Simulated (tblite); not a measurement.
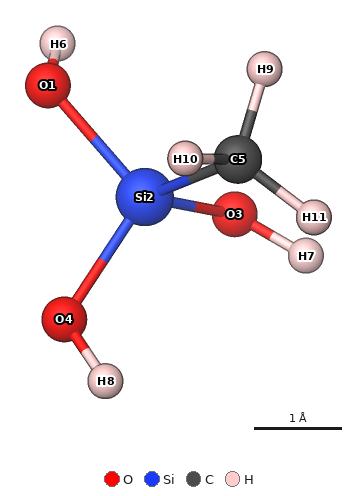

Fig. 1: The structure as given in the input (ball-and-stick view, seen at a tilt; atoms are numbered from 1 in the order of the input). Bond lengths as drawn: C–H 1.11 to 1.12 Å, C–Si 1.89 Å, H–O 0.98 to 1.00 Å and O–Si 1.70 to 1.72 Å.

# CH₆O₃Si: geometry relaxation

CH₆O₃Si, computed with GFN2-xTB geometry optimisation, gas phase (tblite 0.8.0).

## Input file
```
{"job": {"kind": "relax", "xc": "GFN2-xTB", "basis": "xTB"}, "charge": 0, "multiplicity": 1}
O     -0.745740     1.581278    -1.016861
Si    -0.507356     0.120478    -0.135563
O     -0.787220    -1.275202    -1.059160
O     -1.588578     0.172744     1.189632
C      1.308898     0.082192     0.385638
H     -0.991994     1.435651    -1.956962
H     -0.340652    -2.066956    -0.689455
H     -1.296211    -0.377050     1.968193
H      1.853731     0.323508    -0.549387
H      1.528045     0.903958     1.113340
H      1.571519    -0.931346     0.744001
```

The first line tells a small driver script what to run in tblite; the rest is the geometry in Å.

Command:
```bash
OMP_NUM_THREADS=1 python <driver script> task.json out
```

## Log
```
step      E/eV     max force
  0    -523.52300    2.519
  1    -523.78717    1.759
  2    -523.93783    1.329
  3    -523.96807    0.688
  4    -523.98586    0.466
  5    -523.99358    0.405
  6    -524.01335    0.368
  7    -524.02299    0.292
  8    -524.03399    0.229
  9    -524.04228    0.246
 10    -524.05082    0.258
 11    -524.05641    0.218
 12    -524.05916    0.101
 13    -524.06028    0.097
 14    -524.06155    0.112
 15    -524.06351    0.156
 16    -524.06548    0.159
 17    -524.06673    0.093
 18    -524.06741    0.068
 19    -524.06808    0.086
 20    -524.06909    0.109
 21    -524.07023    0.127
 22    -524.07123    0.093
 23    -524.07211    0.091
 24    -524.07324    0.114
 25    -524.07486    0.122
 26    -524.07645    0.122
 27    -524.07747    0.090
 28    -524.07805    0.084
 29    -524.07872    0.085
 30    -524.07981    0.098
 31    -524.08149    0.112
 32    -524.08272    0.112
 33    -524.08403    0.132
 34    -524.08562    0.150
 35    -524.08917    0.205
 36    -524.09405    0.220
 37    -524.09751    0.148
 38    -524.09601    0.585
 39    -524.10066    0.132
 40    -524.10231    0.127
 41    -524.10515    0.438
 42    -524.10805    0.166
 43    -524.11202    0.135
 44    -524.11048    0.587
 45    -524.11660    0.148
 46    -524.11890    0.147
 47    -524.08037    1.404
 48    -524.12099    0.141
 49    -524.12264    0.149
 50    -524.09778    1.537
 51    -524.12637    0.132
 52    -524.12911    0.128
 53    -524.11105    1.519
 54    -524.13386    0.132
 55    -524.13704    0.147
 56    -524.12249    1.508
 57    -524.14284    0.165
 58    -524.14616    0.220
 59    -524.14050    1.320
 60    -524.15453    0.238
 61    -524.15823    0.259
 62    -524.16390    0.867
 63    -524.17039    0.199
 64    -524.17318    0.150
 65    -524.17566    0.180
 66    -524.17642    0.142
 67    -524.17778    0.124
 68    -524.17883    0.144
 69    -524.18046    0.145
 70    -524.18181    0.105
 71    -524.18303    0.111
 72    -524.18413    0.123
 73    -524.18512    0.155
 74    -524.18573    0.112
 75    -524.18624    0.060
 76    -524.18689    0.080
 77    -524.18726    0.067
 78    -524.18763    0.062
 79    -524.18780    0.040
 80    -524.18792    0.035
 81    -524.18807    0.060
 82    -524.18822    0.039
 83    -524.18835    0.042
 84    -524.18844    0.028
 85    -524.18853    0.025
 86    -524.18864    0.038
 87    -524.18875    0.036
 88    -524.18882    0.019
 89    -524.18889    0.023
 90    -524.18895    0.026
 91    -524.18904    0.035
 92    -524.18913    0.045
 93    -524.18921    0.024
 94    -524.18927    0.022
 95    -524.18933    0.021
 96    -524.18937    0.018
 97    -524.18945    0.017
 98    -524.18954    0.019
 99    -524.18964    0.025
100    -524.18970    0.036
101    -524.18968    0.070
102    -524.18977    0.027
103    -524.18981    0.024
104    -524.18992    0.021
105    -524.18998    0.025
106    -524.19013    0.045
107    -524.19021    0.057
108    -524.19030    0.040
109    -524.19035    0.038
110    -524.19045    0.035
111    -524.19058    0.047
112    -524.19074    0.049
113    -524.18926    0.410
114    -524.19097    0.039
115    -524.19113    0.040
116    -524.15491    1.685
117    -524.19141    0.030
118    -524.19157    0.033
119    -524.19230    0.068
120    -524.19263    0.150
121    -524.19341    0.255
122    -524.19415    0.150
123    -524.19431    0.266
124    -524.19523    0.148
125    -524.19594    0.099
126    -524.19635    0.433
127    -524.19792    0.148
128    -524.19896    0.080
129    -524.19914    0.383
130    -524.20007    0.106
131    -524.20058    0.082
132    -524.20128    0.276
133    -524.20182    0.025
134    -524.20209    0.042
135    -524.20224    0.188
136    -524.20252    0.030
137    -524.20262    0.025
138    -524.20278    0.047
139    -524.20285    0.019
140    -524.20290    0.026
141    -524.20293    0.027
142    -524.20296    0.017
143    -524.20297    0.008
```

## Trajectory as extended XYZ (Å, eV, eV/Å), 20 of the 25 frames kept, from step=0 to step=143
```
11
Properties=species:S:1:pos:R:3:forces:R:3 step=0 energy=-523.52300
O    -0.7457    1.5813   -1.0169   -0.1590  -2.5140  -0.0620
Si   -0.5074    0.1205   -0.1356   -1.5490   0.9980  -0.1760
O    -0.7872   -1.2752   -1.0592    0.6620   0.4150   1.1130
O    -1.5886    0.1727    1.1896    1.7100  -1.0030  -0.2030
C     1.3089    0.0822    0.3856    0.0250   0.5710  -0.2080
H    -0.9920    1.4357   -1.9570    0.2260   0.2140   1.1690
H    -0.3407   -2.0670   -0.6895   -0.6300   0.8770  -0.5690
H    -1.2962   -0.3770    1.9682   -0.5950   0.9920  -1.3040
H     1.8537    0.3235   -0.5494    0.0800  -0.3510   0.8060
H     1.5280    0.9040    1.1133   -0.0030  -1.1260  -0.5350
H     1.5715   -0.9313    0.7440    0.2340   0.9270  -0.0320
11
Properties=species:S:1:pos:R:3:forces:R:3 step=6 energy=-524.01335
O    -0.7960    1.4436   -0.9916   -0.1070   0.0320   0.1450
Si   -0.5091    0.1132   -0.1207   -0.2640   0.1510  -0.2070
O    -0.7903   -1.2176   -1.0380    0.0350  -0.0240   0.0120
O    -1.5377    0.1701    1.1443    0.1410  -0.0480   0.0510
C     1.3056    0.1048    0.3662    0.0550  -0.0130   0.0470
H    -1.0025    1.4268   -1.9187   -0.0700  -0.1510  -0.0420
H    -0.3858   -2.0247   -0.7291   -0.1380  -0.0440  -0.1670
H    -1.3229   -0.3367    1.9246   -0.1160   0.1060  -0.0360
H     1.9033    0.3008   -0.5126    0.2010   0.0520  -0.0240
H     1.5410    0.8458    1.1126    0.0800   0.1780   0.0900
H     1.5990   -0.8569    0.7565    0.1820  -0.2390   0.1300
11
Properties=species:S:1:pos:R:3:forces:R:3 step=18 energy=-524.06741
O    -0.8766    1.4226   -0.9837    0.0390   0.0370  -0.0090
Si   -0.4786    0.1149   -0.1216   -0.0020  -0.0110  -0.0210
O    -0.7818   -1.1729   -1.0890   -0.0460  -0.0080  -0.0490
O    -1.4901    0.1963    1.1518    0.0000  -0.0210  -0.0270
C     1.3508    0.1078    0.3857   -0.0310   0.0040   0.0120
H    -1.0543    1.3318   -1.9150   -0.0160  -0.0410   0.0210
H    -0.4989   -2.0497   -0.8502   -0.0180   0.0160   0.0170
H    -1.3631   -0.3035    1.9510    0.0520  -0.0080  -0.0070
H     1.9949    0.3001   -0.4677   -0.0280   0.0000   0.0430
H     1.5540    0.8731    1.1274    0.0350  -0.0200  -0.0060
H     1.6480   -0.8513    0.8047    0.0160   0.0510   0.0260
11
Properties=species:S:1:pos:R:3:forces:R:3 step=24 energy=-524.07324
O    -0.8374    1.4251   -0.9973    0.0140  -0.0020  -0.0040
Si   -0.4741    0.1118   -0.1272   -0.0390  -0.0050  -0.0250
O    -0.7892   -1.1571   -1.1229    0.0340   0.0160   0.1080
O    -1.4821    0.1795    1.1517   -0.0150  -0.0690  -0.0260
C     1.3455    0.1155    0.3996   -0.0060  -0.0250   0.0020
H    -1.0794    1.2921   -1.9089   -0.0460   0.0270  -0.0190
H    -0.5431   -2.0421   -0.8695   -0.0410   0.0420  -0.0170
H    -1.3248   -0.3070    1.9551    0.0260   0.0250  -0.0400
H     1.9869    0.3005   -0.4528    0.0700   0.0010  -0.0520
H     1.5564    0.8830    1.1331   -0.0340   0.0840   0.0370
H     1.6458   -0.8322    0.8324    0.0370  -0.0960   0.0370
11
Properties=species:S:1:pos:R:3:forces:R:3 step=30 energy=-524.07981
O    -0.7984    1.4253   -1.0216   -0.0080  -0.0270  -0.0220
Si   -0.4635    0.1141   -0.1346    0.0920   0.0250   0.0240
O    -0.7923   -1.1340   -1.1403   -0.0040  -0.0250  -0.0920
O    -1.4862    0.1372    1.1349   -0.0140  -0.0090  -0.0130
C     1.3528    0.1181    0.4174    0.0650   0.0130   0.0070
H    -1.1339    1.2642   -1.9005   -0.0250   0.0740   0.0410
H    -0.6126   -2.0342   -0.8956    0.0010  -0.0680   0.0480
H    -1.2725   -0.2994    1.9527    0.0030   0.0190   0.0240
H     2.0090    0.2928   -0.4316   -0.0310  -0.0130   0.0640
H     1.5436    0.9083    1.1397   -0.0210  -0.0580  -0.0580
H     1.6585   -0.8231    0.8730   -0.0580   0.0700  -0.0230
11
Properties=species:S:1:pos:R:3:forces:R:3 step=36 energy=-524.09405
O    -0.7296    1.4193   -1.0513   -0.0740   0.0350  -0.1200
Si   -0.4361    0.0948   -0.1716   -0.0970  -0.0950  -0.1170
O    -0.7639   -1.1536   -1.1857    0.1000  -0.1360   0.1400
O    -1.4833    0.0428    1.0850    0.0630  -0.0420   0.0790
C     1.3597    0.1246    0.4278   -0.1030  -0.0160  -0.0150
H    -1.2417    1.3381   -1.8562    0.0750  -0.0070   0.1970
H    -0.6928   -2.0500   -0.8603   -0.0400   0.1630  -0.1020
H    -1.2026   -0.2522    1.9479   -0.0460   0.0880  -0.1000
H     2.0461    0.2756   -0.3940    0.0500  -0.0160  -0.0730
H     1.5175    0.9322    1.1301    0.0250   0.0710   0.0760
H     1.6312   -0.8024    0.9218    0.0470  -0.0440   0.0330
11
Properties=species:S:1:pos:R:3:forces:R:3 step=48 energy=-524.12099
O    -0.6671    1.3936   -1.0900    0.1120   0.0030   0.0860
Si   -0.3880    0.0433   -0.2402   -0.0240  -0.0380   0.0170
O    -0.6631   -1.2080   -1.2525   -0.0240   0.0110  -0.0010
O    -1.4438   -0.1310    1.0035   -0.0510  -0.0810  -0.0030
C     1.3703    0.1366    0.4483    0.0040  -0.0110  -0.0010
H    -1.4048    1.4248   -1.6909   -0.0590  -0.0030  -0.0450
H    -0.8682   -2.0616   -0.8818    0.0290   0.0020  -0.0330
H    -1.1279   -0.0866    1.8995   -0.0520   0.0920   0.0300
H     2.1110    0.2327   -0.3356   -0.0030   0.0230  -0.0100
H     1.4799    0.9847    1.1167    0.0320   0.0160  -0.0420
H     1.6063   -0.7592    1.0163    0.0370  -0.0140   0.0010
11
Properties=species:S:1:pos:R:3:forces:R:3 step=54 energy=-524.13386
O    -0.6589    1.3846   -1.0750    0.0640   0.0140   0.0290
Si   -0.3799    0.0196   -0.2467    0.0110  -0.0160   0.0010
O    -0.6345   -1.2289   -1.2643   -0.0450   0.0260  -0.0040
O    -1.4435   -0.1872    0.9864    0.0140  -0.0900   0.0380
C     1.3758    0.1335    0.4488    0.0100  -0.0010  -0.0160
H    -1.4322    1.4534   -1.6284   -0.0020  -0.0120  -0.0110
H    -0.8913   -2.0702   -0.8978    0.0330  -0.0090  -0.0250
H    -1.1496   -0.0038    1.8727   -0.1030   0.0780   0.0280
H     2.1216    0.2243   -0.3308   -0.0140  -0.0060  -0.0470
H     1.4819    0.9968    1.0979    0.0060  -0.0030   0.0010
H     1.6151   -0.7529    1.0306    0.0270   0.0180   0.0070
11
Properties=species:S:1:pos:R:3:forces:R:3 step=60 energy=-524.15453
O    -0.6480    1.3744   -1.0336   -0.0030   0.0380  -0.0100
Si   -0.3761   -0.0096   -0.2323    0.0210   0.0220  -0.0110
O    -0.6169   -1.2381   -1.2730   -0.0610   0.0300  -0.0020
O    -1.4503   -0.2455    0.9880    0.1340  -0.0120   0.1970
C     1.3861    0.1265    0.4421    0.0140   0.0130  -0.0090
H    -1.4350    1.4676   -1.5653    0.0340  -0.0090  -0.0010
H    -0.8849   -2.0870   -0.9347    0.0280  -0.0200   0.0090
H    -1.2306    0.1058    1.8499   -0.1550  -0.0270  -0.1660
H     2.1184    0.2196   -0.3502   -0.0220  -0.0500  -0.0640
H     1.4970    1.0043    1.0705   -0.0200  -0.0210   0.0480
H     1.6447   -0.7487    1.0320    0.0300   0.0350   0.0110
11
Properties=species:S:1:pos:R:3:forces:R:3 step=66 energy=-524.17642
O    -0.6381    1.3862   -0.9496   -0.0660   0.0170  -0.0490
Si   -0.3888   -0.0242   -0.1858    0.0050   0.0150  -0.0050
O    -0.6653   -1.2188   -1.2562   -0.0080  -0.0430   0.0150
O    -1.4711   -0.2880    1.0182    0.0910  -0.0400   0.1020
C     1.3995    0.1090    0.4192    0.0100   0.0140   0.0150
H    -1.3731    1.4726   -1.5520    0.0190   0.0010   0.0040
H    -0.7753   -2.1147   -0.9473    0.0080   0.0960  -0.0010
H    -1.4066    0.2015    1.8341   -0.0260  -0.0020  -0.0930
H     2.0727    0.2173   -0.4245    0.0020  -0.0500   0.0210
H     1.5361    0.9858    1.0443   -0.0160  -0.0090   0.0170
H     1.7145   -0.7576    0.9931   -0.0190   0.0000  -0.0250
11
Properties=species:S:1:pos:R:3:forces:R:3 step=78 energy=-524.18763
O    -0.6985    1.4059   -0.8996   -0.0100  -0.0070   0.0350
Si   -0.3813   -0.0144   -0.1755   -0.0010  -0.0010  -0.0040
O    -0.6718   -1.1884   -1.2648    0.0250   0.0500  -0.0280
O    -1.4002   -0.3518    1.0641   -0.0140   0.0060   0.0030
C     1.4154    0.1017    0.4100   -0.0180   0.0050   0.0080
H    -1.3757    1.4493   -1.5691    0.0000  -0.0060  -0.0150
H    -0.7591   -2.0848   -0.9586   -0.0040  -0.0470   0.0190
H    -1.4913    0.2582    1.7895    0.0260   0.0050  -0.0110
H     2.0973    0.1906   -0.4285   -0.0100  -0.0120   0.0020
H     1.5619    0.9733    1.0391    0.0130   0.0150   0.0020
H     1.7078   -0.7706    0.9868   -0.0060  -0.0080  -0.0100
11
Properties=species:S:1:pos:R:3:forces:R:3 step=84 energy=-524.18844
O    -0.7165    1.4100   -0.8810   -0.0140   0.0060  -0.0050
Si   -0.3838   -0.0136   -0.1716    0.0070   0.0030  -0.0010
O    -0.6632   -1.1857   -1.2659    0.0060  -0.0050  -0.0060
O    -1.3989   -0.3555    1.0691   -0.0050  -0.0090  -0.0040
C     1.4138    0.1024    0.4098    0.0060  -0.0110  -0.0020
H    -1.3681    1.4436   -1.5760    0.0030   0.0020  -0.0130
H    -0.7514   -2.0832   -0.9590    0.0020   0.0100  -0.0050
H    -1.4933    0.2691    1.7808    0.0040   0.0090   0.0260
H     2.0934    0.1846   -0.4312   -0.0100   0.0040  -0.0060
H     1.5706    0.9734    1.0383   -0.0030  -0.0210  -0.0050
H     1.7018   -0.7758    0.9801    0.0040   0.0130   0.0210
11
Properties=species:S:1:pos:R:3:forces:R:3 step=90 energy=-524.18895
O    -0.7382    1.4133   -0.8711   -0.0090   0.0020  -0.0140
Si   -0.3866   -0.0090   -0.1666   -0.0100  -0.0040   0.0050
O    -0.6586   -1.1763   -1.2683   -0.0120  -0.0180   0.0110
O    -1.3958   -0.3552    1.0777    0.0000  -0.0220  -0.0140
C     1.4130    0.0997    0.4099    0.0020   0.0040   0.0050
H    -1.3569    1.4293   -1.5968    0.0180   0.0050   0.0030
H    -0.7453   -2.0758   -0.9663    0.0060   0.0200  -0.0090
H    -1.4925    0.2708    1.7879    0.0030   0.0090   0.0220
H     2.0873    0.1810   -0.4353    0.0070  -0.0040   0.0040
H     1.5763    0.9678    1.0396   -0.0040   0.0220  -0.0060
H     1.7017   -0.7764    0.9826   -0.0020  -0.0140  -0.0060
11
Properties=species:S:1:pos:R:3:forces:R:3 step=96 energy=-524.18937
O    -0.7573    1.4173   -0.8634   -0.0020  -0.0090   0.0050
Si   -0.3943   -0.0029   -0.1589   -0.0050  -0.0060  -0.0050
O    -0.6644   -1.1676   -1.2643   -0.0120   0.0070   0.0010
O    -1.3974   -0.3554    1.0882    0.0130   0.0000  -0.0040
C     1.4100    0.0984    0.4085   -0.0130   0.0060  -0.0080
H    -1.3319    1.4213   -1.6244    0.0160   0.0010   0.0070
H    -0.7254   -2.0702   -0.9675   -0.0020  -0.0090  -0.0020
H    -1.4940    0.2656    1.8035    0.0070  -0.0020  -0.0050
H     2.0802    0.1783   -0.4403    0.0020  -0.0030  -0.0020
H     1.5804    0.9665    1.0365   -0.0010   0.0000   0.0080
H     1.6986   -0.7820    0.9755   -0.0050   0.0140   0.0060
11
Properties=species:S:1:pos:R:3:forces:R:3 step=108 energy=-524.19030
O    -0.7908    1.4165   -0.8428   -0.0230   0.0060  -0.0280
Si   -0.4043   -0.0059   -0.1551   -0.0090   0.0060   0.0000
O    -0.6867   -1.1580   -1.2699    0.0050  -0.0230   0.0000
O    -1.3829   -0.3658    1.1069   -0.0050   0.0040   0.0110
C     1.4013    0.1009    0.4077    0.0040   0.0040  -0.0050
H    -1.2753    1.4136   -1.6644    0.0260   0.0000   0.0310
H    -0.7235   -2.0671   -0.9881   -0.0030   0.0150  -0.0020
H    -1.4644    0.2560    1.8235   -0.0070  -0.0100  -0.0060
H     2.0757    0.1710   -0.4387    0.0020  -0.0070  -0.0040
H     1.5666    0.9782    1.0247    0.0060  -0.0050   0.0020
H     1.6889   -0.7701    0.9895    0.0040   0.0100   0.0010
11
Properties=species:S:1:pos:R:3:forces:R:3 step=114 energy=-524.19097
O    -0.8261    1.4193   -0.8161   -0.0160  -0.0310   0.0170
Si   -0.4172   -0.0055   -0.1437    0.0340  -0.0130   0.0000
O    -0.6922   -1.1519   -1.2673   -0.0050   0.0040   0.0070
O    -1.3806   -0.3736    1.1268    0.0150   0.0120  -0.0210
C     1.3964    0.0989    0.3993    0.0130   0.0010   0.0120
H    -1.2218    1.4127   -1.6826    0.0020   0.0160  -0.0170
H    -0.7033   -2.0650   -0.9970   -0.0070   0.0100   0.0050
H    -1.4780    0.2608    1.8300   -0.0120  -0.0080   0.0030
H     2.0666    0.1601   -0.4515   -0.0180   0.0080  -0.0130
H     1.5687    0.9793    1.0099    0.0110   0.0140  -0.0010
H     1.6919   -0.7658    0.9857   -0.0160  -0.0140   0.0080
11
Properties=species:S:1:pos:R:3:forces:R:3 step=120 energy=-524.19263
O    -0.8882    1.4126   -0.7761   -0.0400   0.0130  -0.1440
Si   -0.4191   -0.0072   -0.1330   -0.0620   0.0260   0.0030
O    -0.6905   -1.1477   -1.2639    0.0140   0.0640  -0.0050
O    -1.3641   -0.3848    1.1452   -0.0080   0.0120   0.0610
C     1.4003    0.0964    0.3895   -0.0270   0.0040  -0.0150
H    -1.1614    1.4301   -1.6916    0.0620   0.0030   0.1280
H    -0.6833   -2.0587   -0.9926   -0.0110  -0.0860   0.0060
H    -1.5192    0.2702    1.8201    0.0130  -0.0390  -0.0450
H     2.0563    0.1446   -0.4735    0.0150  -0.0070   0.0190
H     1.5855    0.9818    0.9890    0.0170  -0.0060   0.0000
H     1.6882   -0.7681    0.9804    0.0280   0.0170  -0.0070
11
Properties=species:S:1:pos:R:3:forces:R:3 step=126 energy=-524.19635
O    -0.9687    1.3957   -0.7355   -0.0380   0.0180  -0.4270
Si   -0.4422   -0.0174   -0.1205    0.0400   0.0260  -0.0120
O    -0.6993   -1.1537   -1.2578   -0.0030   0.0220  -0.0240
O    -1.3439   -0.4091    1.1786   -0.0240  -0.1010  -0.0490
C     1.3876    0.1011    0.3703    0.0520   0.0110   0.0040
H    -1.0218    1.4820   -1.6919    0.0420  -0.0230   0.4300
H    -0.6812   -2.0694   -1.0017   -0.0050  -0.0470   0.0120
H    -1.5418    0.2587    1.8238   -0.0270   0.0870   0.0830
H     2.0415    0.1143   -0.4960   -0.0200   0.0170  -0.0180
H     1.5838    1.0069    0.9367    0.0030  -0.0160  -0.0080
H     1.6904   -0.7398    0.9876   -0.0200   0.0050   0.0090
11
Properties=species:S:1:pos:R:3:forces:R:3 step=138 energy=-524.20278
O    -1.0329    1.3623   -0.7053    0.0030   0.0140  -0.0300
Si   -0.4543   -0.0390   -0.1105    0.0030  -0.0010  -0.0070
O    -0.6855   -1.1862   -1.2429   -0.0030  -0.0070  -0.0130
O    -1.3495   -0.4336    1.1915   -0.0010   0.0090   0.0030
C     1.3845    0.1115    0.3441    0.0060  -0.0040  -0.0010
H    -0.8744    1.5795   -1.6194    0.0010  -0.0200   0.0420
H    -0.6980   -2.1025   -0.9848    0.0010   0.0160   0.0160
H    -1.5970    0.2526    1.8036    0.0010  -0.0070  -0.0040
H     2.0145    0.0889   -0.5397    0.0040   0.0050  -0.0050
H     1.5955    1.0384    0.8685   -0.0150   0.0040  -0.0020
H     1.7016   -0.7027    0.9882    0.0010  -0.0090   0.0010
11
Properties=species:S:1:pos:R:3:forces:R:3 step=143 energy=-524.20297
O    -1.0325    1.3634   -0.7034    0.0000  -0.0010   0.0030
Si   -0.4543   -0.0394   -0.1119    0.0000   0.0020   0.0030
O    -0.6880   -1.1867   -1.2443    0.0020   0.0050   0.0060
O    -1.3483   -0.4340    1.1910    0.0000  -0.0060  -0.0030
C     1.3847    0.1107    0.3421   -0.0020  -0.0020  -0.0020
H    -0.8697    1.5799   -1.6159    0.0020   0.0010  -0.0050
H    -0.6965   -2.1006   -0.9781   -0.0030  -0.0040   0.0010
H    -1.5999    0.2511    1.8022    0.0020   0.0030  -0.0010
H     2.0156    0.0895   -0.5413    0.0000   0.0060   0.0020
H     1.5912    1.0388    0.8664   -0.0010  -0.0050   0.0000
H     1.7023   -0.7033    0.9866    0.0010   0.0010  -0.0020
```

## Key numbers

| quantity | value |
| --- | --- |
| outcome | converged |
| total energy | −524.2030 eV |
| hardware | 1 CPU thread, shared host |
| wall time | 2.1 s |
| peak memory | 0.18 GiB |

Hardware: one thread of Intel Xeon Platinum 8259CL. The machine was shared with other jobs.
